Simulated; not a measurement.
**Run report: C₂H₆BBr, geometry relaxation**

System: C₂H₆BBr.
Method: RKS PBE0-D4/def2-SVP.

The input holds or restrains some coordinates. It belongs to a series of runs on one base structure; here: pulled along the bonds that form and break, towards end B. Figures and captions count atoms from 1; the log counts them from 0 in places.

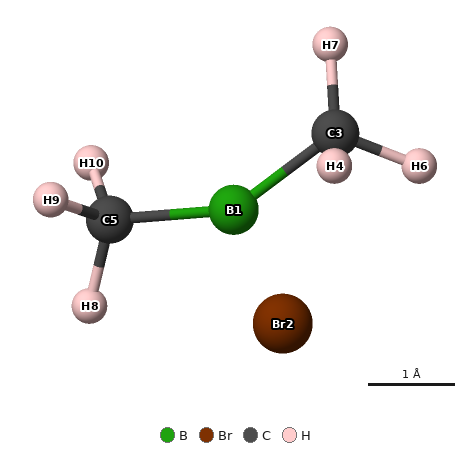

Figure 1. The structure as given in the input (ball-and-stick view, seen at a tilt; atoms are numbered from 1 in the order of the input). Bond lengths as drawn: B–C 1.50 to 1.54 Å and C–H 1.08 to 1.09 Å.

Summary

| quantity | value |
| --- | --- |
| outcome | converged under the restraints of the input |
| total energy | −72871.0338 eV |
| mean-field energy | −72870.8801 eV |
| largest force (length of the vector) at the end, held atoms and coordinates included | 0.505 eV/Å |
| hardware | 2 threads of Arm Neoverse V2, 24 GiB of memory available, shared host |
| wall time | 30 s (CPU time 58 s) |
| peak memory | 0.23 GiB |

The input
```yaml
crystal:
  periodic: [false, false, false]
  atoms:
    - { symbol: B, position_ang: [-0.1965, -0.0934, -0.0523] }
    - { symbol: Br, position_ang: [0.0746, -1.0266, -2.2239] }
    - { symbol: C, position_ang: [-0.2418, 1.331, -0.5177] }
    - { symbol: H, position_ang: [0.4634, 0.8374, -1.604] }
    - { symbol: C, position_ang: [0.136, -1.0262, 1.1253] }
    - { symbol: H, position_ang: [-1.0921, 1.6903, -1.0831] }
    - { symbol: H, position_ang: [0.1649, 2.1308, 0.0866] }
    - { symbol: H, position_ang: [-0.5042, -1.908, 1.1326] }
    - { symbol: H, position_ang: [1.1569, -1.4012, 1.0455] }
    - { symbol: H, position_ang: [0.0388, -0.5341, 2.0911] }
basis:
  gaussian: { orbitals: def2-SVP }
hamiltonian:
  xc: pbe0
  dispersion: d4
relax:
  f_tol: 0.15
  max_steps: 25
  restrain:
    - { distance: [3, 1], at: 1.51, k: 30.0 }
    - { distance: [0, 1], at: 3.34, k: 30.0 }
    - { distance: [3, 2], at: 2.37, k: 30.0 }
```

Launch command:
```bash
dft run input.yaml --threads 2 --pin off --max-ram 3072MiB --backend cpu --events-out ev --progress --plain --runs-dir out
```

Log
```
The last accepted step is kept in [file] (removed where the run ends without a failure and the disk answers)
Engine: dft, aarch64-unknown-linux-gnu
Functional definition: PBE0
  parameter a = 0.25
  parameter kappa = 0.804
  parameter beta = 0.06672455060314922
  exchange = (1 - a)*pbe_x(kappa = kappa, mu = beta*pi^2/3) + a*exact_x
  correlation = pbe_c(beta = beta)
1155 factors; integrals over basis functions are off by at most 3.0e-4 eV
mean field evaluation 1: about -72864.6237 eV, gradient 5.3e1 eV
mean field evaluation 2: about -72862.5992 eV, gradient 5.7e1 eV
mean field evaluation 4: about -72871.3799 eV, gradient 2.7e0 eV
mean field evaluation 8: about -72871.4179 eV, gradient 1.3e-1 eV
mean field evaluation 16: about -72871.4179 eV, gradient 1.6e-5 eV
mean field -72871.41793401 eV, -2677.9752150538 hartree, gradient 1.6e-5 eV, S^2 0.000000; 0 other end points of the search recorded, 0 dependent functions left out
the calculation of the forces begins
reference -72871.41796031 eV, -2677.9752160202 hartree; 29, 29 occupied and 75, 75 virtual orbitals, 1155 factors
relax step   1: F+E_penalty+E_count = -72871.57535063 eV  Δ(F+E_penalty+E_count) = +0.000e0 eV  max|allowed force component| = 2.814e0 eV/Å  E_restraint = 32.01133711 eV  max|allowed force component, restraints' pulls added| = 2.490e1 eV/Å  Δτ_max = 0.0000 Å  (26 SCF iters, accepted)
  distance H 3 - Br 1 = 2.0025 Å
  distance B 0 - Br 1 = 2.3791 Å
  distance H 3 - C 2 = 1.3860 Å
these checks for a lower state are left out or cut short: starts, cluster_reference, orbital_swaps, neighbouring_geometries, increment
1155 factors; integrals over basis functions are off by at most 4.9e-4 eV
mean field -72870.22511373 eV, -2677.9313797169 hartree, gradient 1.3e-5 eV, S^2 0.000000; 0 other end points of the search recorded, 0 dependent functions left out
[... from here on the field's lines of each further geometry are left out, up to the last ...]
relax step   2: F+E_penalty+E_count = -72870.39205321 eV  Δ(F+E_penalty+E_count) = +1.183e0 eV  max|allowed force component| = 2.607e0 eV/Å  E_restraint = 15.90204668 eV  max|allowed force component, restraints' pulls added| = 1.818e1 eV/Å  Δτ_max = 0.1949 Å  (34 SCF iters, accepted)
relax step   3: F+E_penalty+E_count = -72870.25823964 eV  Δ(F+E_penalty+E_count) = +1.338e-1 eV  max|allowed force component| = 3.104e0 eV/Å  E_restraint = 5.73626818 eV  max|allowed force component, restraints' pulls added| = 1.229e1 eV/Å  Δτ_max = 0.1949 Å  (35 SCF iters, accepted)
relax step   4: F+E_penalty+E_count = -72870.64777839 eV  Δ(F+E_penalty+E_count) = -3.895e-1 eV  max|allowed force component| = 1.511e0 eV/Å  E_restraint = 0.71976177 eV  max|allowed force component, restraints' pulls added| = 4.511e0 eV/Å  Δτ_max = 0.1950 Å  (30 SCF iters, accepted)
relax step   5: F+E_penalty+E_count = -72870.89247132 eV  Δ(F+E_penalty+E_count) = -2.447e-1 eV  max|allowed force component| = 5.796e-1 eV/Å  E_restraint = 0.02408698 eV  max|allowed force component, restraints' pulls added| = 5.975e-1 eV/Å  Δτ_max = 0.1924 Å  (30 SCF iters, accepted)
relax step   6: F+E_penalty+E_count = -72870.90486627 eV  Δ(F+E_penalty+E_count) = -1.239e-2 eV  max|allowed force component| = 1.718e0 eV/Å  E_restraint = 0.00513182 eV  max|allowed force component, restraints' pulls added| = 1.789e0 eV/Å  Δτ_max = 0.1931 Å  (30 SCF iters, accepted)
relax step   7: F+E_penalty+E_count = -72870.92972999 eV  Δ(F+E_penalty+E_count) = -2.486e-2 eV  max|allowed force component| = 9.973e-1 eV/Å  E_restraint = 0.00986894 eV  max|allowed force component, restraints' pulls added| = 1.002e0 eV/Å  Δτ_max = 0.1912 Å  (29 SCF iters, accepted)
relax step   8: F+E_penalty+E_count = -72871.00416680 eV  Δ(F+E_penalty+E_count) = -7.444e-2 eV  max|allowed force component| = 5.854e-1 eV/Å  E_restraint = 0.01197236 eV  max|allowed force component, restraints' pulls added| = 2.370e-1 eV/Å  Δτ_max = 0.1726 Å  (30 SCF iters, accepted)
relax step   9: F+E_penalty+E_count = -72871.02196222 eV  Δ(F+E_penalty+E_count) = -1.780e-2 eV  max|allowed force component| = 5.608e-1 eV/Å  E_restraint = 0.01140344 eV  max|allowed force component, restraints' pulls added| = 9.556e-2 eV/Å  Δτ_max = 0.1436 Å  (29 SCF iters, accepted)
relax step  10: F+E_penalty+E_count = -72870.98415864 eV  Δ(F+E_penalty+E_count) = +3.780e-2 eV  max|allowed force component| = 1.065e0 eV/Å  E_restraint = 0.00794245 eV  max|allowed force component, restraints' pulls added| = 1.038e0 eV/Å  Δτ_max = 0.1950 Å  (29 SCF iters, rejected (line search))
relax step  11: F+E_penalty+E_count = -72871.01956630 eV  Δ(F+E_penalty+E_count) = +2.396e-3 eV  max|allowed force component| = 5.806e-1 eV/Å  E_restraint = 0.00792307 eV  max|allowed force component, restraints' pulls added| = 3.757e-1 eV/Å  Δτ_max = 0.0936 Å  (30 SCF iters, accepted)
relax step  12: F+E_penalty+E_count = -72871.02757095 eV  Δ(F+E_penalty+E_count) = -8.005e-3 eV  max|allowed force component| = 5.053e-1 eV/Å  E_restraint = 0.00745297 eV  max|allowed force component, restraints' pulls added| = 1.838e-1 eV/Å  Δτ_max = 0.1000 Å  (30 SCF iters, accepted)
the calculation of the forces begins
reference -72870.88009816 eV, -2677.9554499510 hartree; 29, 29 occupied and 75, 75 virtual orbitals, 1155 factors
relax step  13: F+E_penalty+E_count = -72871.03376229 eV  Δ(F+E_penalty+E_count) = -6.191e-3 eV  max|allowed force component| = 4.530e-1 eV/Å  E_restraint = 0.01103408 eV  max|allowed force component, restraints' pulls added| = 8.366e-2 eV/Å  Δτ_max = 0.0313 Å  (30 SCF iters, accepted)
  distance H 3 - Br 1 = 1.4848 Å
  distance B 0 - Br 1 = 3.3460 Å
  distance H 3 - C 2 = 2.3621 Å
```

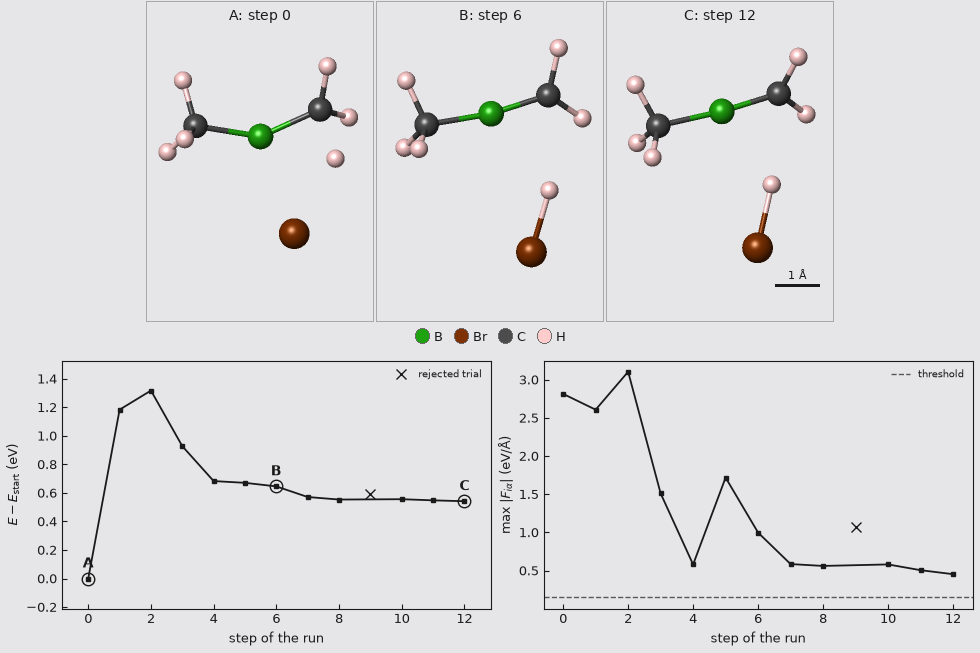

Figure 2. Frames of the restrained relaxation (ball-and-stick view, seen on its broad side) above the curves, on which the letters mark them (the first geometry is step 0 here and step 1 in the log).

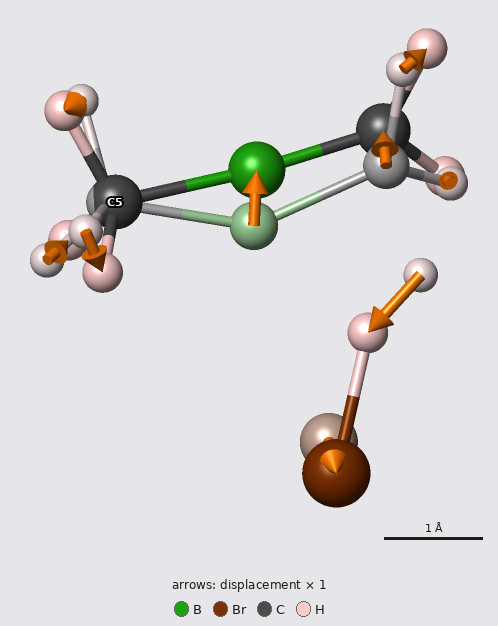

Figure 3. Start (faint) and end (solid) with the displacements as orange arrows, at true length (ball-and-stick view, seen on its broad side). The two geometries are laid on each other by the best rigid fit. The largest move after the best rigid fit is that of H4, 0.81 Å. By element the largest moves are H 0.81 Å, Br 0.64 Å, B 0.58 Å, C 0.45 Å. Among the contacts that change: Br2–H4 2.002 → 1.485 Å, B1–C3 1.499 → 1.395 Å, C3–H7 1.082 → 1.099 Å, C5–H10 1.088 → 1.104 Å. New bonds form: Br2–H4 (2.00 → 1.48 Å). Among the angles that change: C3–B1–C5 145.1° → 175.5°, H6–C3–H7 110.0° → 115.7°, B1–C5–H10 112.7° → 108.3°. The energy rises by 0.542 eV in 12 geometry steps. Largest force component: 2.8 eV/Å at the start, 0.45 eV/Å at the end. The line search rejected the trial step at point 9 (counted from 0) and went back. (Atoms are counted from 1 in the order of the input.)

```
1155 factors; integrals over basis functions are off by at most 9.6e-4 eV
mean field -72870.88007069 eV, -2677.9554489412 hartree, gradient 1.8e-5 eV, S^2 0.000000; 1 other end points of the search recorded, 0 dependent functions left out
the calculation of the forces begins
reference -72870.88009816 eV, -2677.9554499510 hartree; 29, 29 occupied and 75, 75 virtual orbitals, 1155 factors
Total energy: -72871.03378977 eV, -2677.9610980132 hartree
Atom 0 at    -0.192959     0.310784     0.357263 Å, force    -0.029479     0.066490     0.197212 eV/Å
Atom 1 at     0.607704    -1.142888    -2.548104 Å, force     0.047214     0.452989     0.217383 eV/Å
Atom 2 at    -0.505940     1.552807    -0.196572 Å, force     0.132535    -0.068477    -0.100960 eV/Å
Atom 3 at     0.567922     0.061097    -1.680161 Å, force    -0.097501    -0.402840    -0.268208 eV/Å
Atom 4 at     0.148370    -0.993858     1.070555 Å, force     0.012575     0.047185     0.013765 eV/Å
Atom 5 at    -1.284475     1.702921    -0.950506 Å, force     0.003895     0.005827     0.001027 eV/Å
Atom 6 at     0.030600     2.457825     0.119716 Å, force    -0.045201    -0.080098    -0.044218 eV/Å
Atom 7 at    -0.753173    -1.627928     1.122748 Å, force     0.016304     0.002979    -0.014187 eV/Å
Atom 8 at     0.958481    -1.564256     0.592014 Å, force    -0.039608     0.005195     0.004657 eV/Å
Atom 9 at     0.423470    -0.756504     2.113148 Å, force    -0.000733    -0.029250    -0.006473 eV/Å
Dipole moment:    -0.014698     0.018470     0.483447 e Å
```

Trajectory as extended XYZ (Å, eV, eV/Å), 13 frames, from step=1 to step=13
```
10
Properties=species:S:1:pos:R:3:forces:R:3 step=1 energy=-72871.57535
B    -0.1965   -0.0934   -0.0523    0.5645  -0.6356  -1.7651
Br    0.0746   -1.0266   -2.2239   -0.4931  -0.6711   1.1924
C    -0.2418    1.3310   -0.5177    1.5481  -0.9648  -2.2273
H     0.4634    0.8374   -1.6040   -1.2396   1.9528   2.8138
C     0.1360   -1.0262    1.1253   -0.1829   0.1436  -0.2322
H    -1.0921    1.6903   -1.0831   -0.5237  -0.0458  -0.3496
H     0.1649    2.1308    0.0866    0.2873   0.3231   0.5132
H    -0.5042   -1.9080    1.1326   -0.2770  -0.3369  -0.1053
H     1.1569   -1.4012    1.0455    0.4014  -0.1007  -0.1826
H     0.0388   -0.5341    2.0911   -0.0851   0.3356   0.3428
10
Properties=species:S:1:pos:R:3:forces:R:3 step=2 energy=-72870.39205
B    -0.2186   -0.0236    0.0877    0.2498   1.6657  -1.8921
Br    0.1128   -1.0120   -2.3599   -0.0002   0.5059   0.6313
C    -0.3063    1.3681   -0.4225    0.5238  -2.6070  -1.6615
H     0.5125    0.7000   -1.7331   -1.2646  -0.2061   1.6824
C     0.1375   -1.0299    1.1397    0.2136  -0.6167   0.0269
H    -1.1006    1.6934   -1.0844   -0.2134  -0.0015  -0.3843
H     0.1703    2.1495    0.0995    0.5488   1.2563   1.1558
H    -0.5072   -1.9105    1.1313   -0.2965  -0.1984  -0.0430
H     1.1604   -1.4013    1.0431    0.3217  -0.0367  -0.1532
H     0.0391   -0.5336    2.0988   -0.0830   0.2386   0.6377
10
Properties=species:S:1:pos:R:3:forces:R:3 step=3 energy=-72870.25824
B    -0.2392    0.0544    0.2102    0.0280   2.7245  -1.4544
Br    0.1555   -0.9890   -2.4722    0.5173   1.6045   0.3759
C    -0.3726    1.4011   -0.3265   -0.6413  -3.1035  -0.9154
H     0.5443    0.5547   -1.8592   -1.0066  -1.9140   0.1301
C     0.1413   -1.0374    1.1432    0.1842  -0.6930   0.3386
H    -1.0995    1.6932   -1.0895    0.1094  -0.0368  -0.0575
H     0.1782    2.1702    0.1167    0.8223   1.6308   1.1559
H    -0.5106   -1.9119    1.1304   -0.3423  -0.1342   0.0117
H     1.1640   -1.4016    1.0409    0.3558  -0.0261  -0.1983
H     0.0387   -0.5336    2.1061   -0.0267  -0.0522   0.6133
10
Properties=species:S:1:pos:R:3:forces:R:3 step=4 energy=-72870.64778
B    -0.2632    0.1527    0.3287    0.2125   0.4623  -0.7666
Br    0.2103   -0.9618   -2.5883    0.4583   1.2135   0.2338
C    -0.4380    1.4211   -0.2398   -0.6652  -0.8959  -0.8835
H     0.5584    0.4039   -1.9819   -0.5712  -1.5108  -0.2963
C     0.1436   -1.0448    1.1492   -0.0995   0.1556   0.3185
H    -1.0936    1.6878   -1.0877    0.2343  -0.1151   0.3768
H     0.1918    2.1965    0.1332    0.4239   1.0362   0.5947
H    -0.5187   -1.9127    1.1311   -0.3396  -0.0200   0.0015
H     1.1698   -1.4011    1.0355    0.2431   0.0638  -0.2536
H     0.0395   -0.5415    2.1202    0.1034  -0.3897   0.6749
10
Properties=species:S:1:pos:R:3:forces:R:3 step=5 energy=-72870.89247
B    -0.2252    0.2043    0.3537    0.0816   0.4859  -0.5588
Br    0.2978   -1.0547   -2.6969    0.1548   0.4901   0.0869
C    -0.3915    1.4596   -0.2606   -0.2078  -0.0943   0.2707
H     0.5455    0.2565   -2.0799   -0.2123  -0.5796  -0.0340
C     0.1386   -1.0298    1.1694    0.0506   0.3742   0.3441
H    -1.1282    1.7352   -1.0339    0.3394  -0.1673   0.1571
H     0.0946    2.3153    0.2491   -0.1548  -0.2205  -0.1771
H    -0.5680   -1.8680    1.1207   -0.1718   0.0767  -0.0780
H     1.1528   -1.4107    0.9830    0.0042   0.0147  -0.0761
H     0.0837   -0.6078    2.1953    0.1160  -0.3799   0.0651
10
Properties=species:S:1:pos:R:3:forces:R:3 step=6 energy=-72870.90487
B    -0.1940    0.2442    0.3418    0.1718  -0.8147   0.6391
Br    0.3055   -1.0871   -2.6927    0.1439   0.8930   0.4440
C    -0.4524    1.4881   -0.1888   -0.4417   1.2032  -1.7176
H     0.4832    0.1968   -1.9464   -0.1423  -0.9044  -0.3374
C     0.1530   -1.0025    1.1548    0.1768   0.0670   0.1540
H    -0.9971    1.6857   -1.1667    0.5399  -0.1324   1.2836
H     0.0022    2.3691    0.3083   -0.2790  -0.2551  -0.2099
H    -0.6059   -1.7972    1.0806   -0.0566   0.0871  -0.0239
H     1.1362   -1.4317    0.8918   -0.1410   0.0444   0.0529
H     0.1692   -0.6654    2.2176    0.0281  -0.1880  -0.2848
10
Properties=species:S:1:pos:R:3:forces:R:3 step=7 energy=-72870.92973
B    -0.1596    0.2647    0.3235    0.0086   0.0158   0.2050
Br    0.3327   -1.1587   -2.6605    0.1095   0.7088   0.4072
C    -0.3899    1.5216   -0.2334   -0.6404   0.9973  -0.2327
H     0.5254    0.0952   -1.8897   -0.0924  -0.6225  -0.3161
C     0.1604   -0.9958    1.1212    0.1980  -0.1124   0.0518
H    -1.0158    1.7412   -1.1395    0.6183  -0.1910   0.7474
H    -0.1517    2.4259    0.4065   -0.0692  -0.8683  -0.7233
H    -0.6533   -1.7401    1.0826    0.0126   0.1188  -0.0049
H     1.1010   -1.4860    0.8086   -0.1551   0.0821   0.0934
H     0.2507   -0.6681    2.1808    0.0100  -0.1288  -0.2279
10
Properties=species:S:1:pos:R:3:forces:R:3 step=8 energy=-72871.00417
B    -0.1754    0.2782    0.3757   -0.0469   0.1640  -0.1298
Br    0.3610   -1.0746   -2.6333    0.1849   0.5854   0.2990
C    -0.4584    1.5062   -0.2234    0.0612  -0.1022  -0.0443
H     0.6143    0.1525   -1.8418   -0.2288  -0.5810  -0.2536
C     0.1548   -1.0022    1.1228    0.0991  -0.1202   0.2370
H    -1.0715    1.6654   -1.1108   -0.0872  -0.0818  -0.0786
H    -0.1004    2.4269    0.2416    0.1035   0.1296   0.0989
H    -0.7108   -1.6834    1.1306    0.0076  -0.0167  -0.0329
H     1.0439   -1.5375    0.7623   -0.0336  -0.0192  -0.1535
H     0.3425   -0.7316    2.1765   -0.0598   0.0420   0.0577
10
Properties=species:S:1:pos:R:3:forces:R:3 step=9 energy=-72871.02196
B    -0.1882    0.2837    0.3618    0.0141   0.0902   0.1443
Br    0.4966   -1.1084   -2.6030    0.1020   0.5608   0.2544
C    -0.4722    1.5239   -0.2130   -0.0074  -0.0977  -0.1128
H     0.5950    0.1382   -1.8046   -0.1550  -0.5464  -0.2262
C     0.1479   -1.0042    1.1094   -0.0331   0.0933  -0.0542
H    -1.1879    1.6756   -1.0273    0.0284  -0.0229   0.0076
H    -0.0266    2.4398    0.1924    0.0308  -0.0185  -0.0132
H    -0.7374   -1.6588    1.1539   -0.0035  -0.0122  -0.0152
H     0.9903   -1.5635    0.6792    0.0006  -0.0214  -0.0185
H     0.3825   -0.7263    2.1512    0.0231  -0.0251   0.0337
10
Properties=species:S:1:pos:R:3:forces:R:3 step=10 energy=-72870.98416 accepted=F
B    -0.2137    0.3051    0.3793    0.0379  -0.0265   0.2544
Br    0.6263   -1.1008   -2.5527    0.0629   0.6435   0.3175
C    -0.5491    1.5433   -0.1712    1.0652   0.6860  -0.0740
H     0.5816    0.1209   -1.6898   -0.1398  -0.6393  -0.3440
C     0.1430   -1.0037    1.0854    0.0121   0.1127   0.0335
H    -1.2986    1.6586   -0.9561   -0.1421   0.1173   0.0152
H     0.0960    2.4520    0.0413   -0.8024  -0.9171  -0.1504
H    -0.7676   -1.6268    1.1545    0.0837   0.0078  -0.0130
H     0.9406   -1.5802    0.5841   -0.1540   0.0847   0.0651
H     0.4414   -0.7684    2.1253   -0.0233  -0.0692  -0.1043
10
Properties=species:S:1:pos:R:3:forces:R:3 step=11 energy=-72871.01957
B    -0.2014    0.2993    0.3714    0.0184   0.0275   0.2116
Br    0.5591   -1.1103   -2.5706    0.0749   0.5806   0.2838
C    -0.5182    1.5397   -0.1844    0.4339   0.1326  -0.1610
H     0.5764    0.1148   -1.7234   -0.1326  -0.5611  -0.2870
C     0.1480   -1.0018    1.0914   -0.0232   0.0857   0.0077
H    -1.2290    1.6696   -1.0044   -0.0967   0.0406   0.0305
H     0.0309    2.4514    0.1195   -0.2411  -0.2952  -0.0511
H    -0.7485   -1.6438    1.1420    0.0388  -0.0004  -0.0101
H     0.9699   -1.5659    0.6233   -0.0700   0.0306   0.0135
H     0.4129   -0.7530    2.1353   -0.0025  -0.0409  -0.0377
10
Properties=species:S:1:pos:R:3:forces:R:3 step=12 energy=-72871.02757
B    -0.1943    0.3134    0.3553   -0.0127   0.0271   0.2191
Br    0.5928   -1.1456   -2.5532    0.0475   0.5053   0.2900
C    -0.5109    1.5570   -0.1918    0.2195   0.0334  -0.0993
H     0.5668    0.0425   -1.6550   -0.0958  -0.4357  -0.3413
C     0.1509   -0.9923    1.0662    0.0060   0.0500   0.0129
H    -1.2667    1.7030   -0.9687   -0.0197   0.0218   0.0097
H     0.0221    2.4652    0.1343   -0.1143  -0.1838  -0.0788
H    -0.7477   -1.6308    1.1144    0.0210   0.0016  -0.0123
H     0.9658   -1.5574    0.5882   -0.0523   0.0143   0.0210
H     0.4211   -0.7549    2.1106    0.0008  -0.0339  -0.0209
10
Properties=species:S:1:pos:R:3:forces:R:3 step=13 energy=-72871.03376
B    -0.1930    0.3108    0.3573   -0.0295   0.0665   0.1972
Br    0.6077   -1.1429   -2.5481    0.0472   0.4530   0.2174
C    -0.5059    1.5528   -0.1966    0.1325  -0.0685  -0.1010
H     0.5679    0.0611   -1.6802   -0.0975  -0.4028  -0.2682
C     0.1484   -0.9939    1.0706    0.0126   0.0472   0.0138
H    -1.2845    1.7029   -0.9505    0.0039   0.0058   0.0010
H     0.0306    2.4578    0.1197   -0.0452  -0.0801  -0.0442
H    -0.7532   -1.6279    1.1227    0.0163   0.0030  -0.0142
H     0.9585   -1.5643    0.5920   -0.0396   0.0052   0.0047
H     0.4235   -0.7565    2.1131   -0.0007  -0.0293  -0.0065
```
